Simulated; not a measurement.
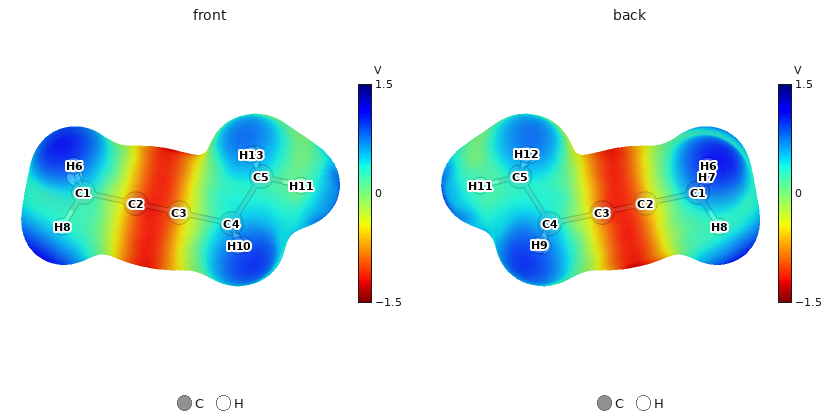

The picture shows: C$_{5}$H$_{8}$. The electrostatic potential painted on the density surface at 0.004 e/bohr³, seen from the front and from behind; the colour scale runs from red (negative) to blue (positive).

Not at a stationary point (largest force 0.9 eV/Å).

Theory: SCF B97, Gaussian basis.

```json
{"atom": "C", "x (Å)": "2.0337", "y (Å)": "0.9202", "z (Å)": "1.4318"}
{"atom": "C", "x (Å)": "0.8893", "y (Å)": "0.6559", "z (Å)": "0.5597"}
{"atom": "C", "x (Å)": "-0.0538", "y (Å)": "0.4375", "z (Å)": "-0.1591"}
{"atom": "C", "x (Å)": "-1.2011", "y (Å)": "0.1721", "z (Å)": "-1.0335"}
{"atom": "C", "x (Å)": "-1.3344", "y (Å)": "-1.3217", "z (Å)": "-1.3017"}
{"atom": "H", "x (Å)": "1.9912", "y (Å)": "0.2465", "z (Å)": "2.3122"}
{"atom": "H", "x (Å)": "2.9746", "y (Å)": "0.7388", "z (Å)": "0.8726"}
{"atom": "H", "x (Å)": "2.0035", "y (Å)": "1.9757", "z (Å)": "1.7721"}
{"atom": "H", "x (Å)": "-1.0588", "y (Å)": "0.7119", "z (Å)": "-1.9934"}
{"atom": "H", "x (Å)": "-2.1249", "y (Å)": "0.5469", "z (Å)": "-0.5444"}
{"atom": "H", "x (Å)": "-2.2069", "y (Å)": "-1.5030", "z (Å)": "-1.9642"}
{"atom": "H", "x (Å)": "-0.4212", "y (Å)": "-1.7076", "z (Å)": "-1.8038"}
{"atom": "H", "x (Å)": "-1.4912", "y (Å)": "-1.8732", "z (Å)": "-0.3496"}
```

Where is the surface potential most negative and most positive?

The most negative region (about −1.2 V) lies over C2 and C3, the most positive (about +1.1 V) over H6, H7 and H8.

The run behind this (13 atoms in its input) took 8.6 s (wall time) on one thread of Intel Xeon Platinum 8375C (Ice Lake). The host was shared with other jobs. The program was a development build.
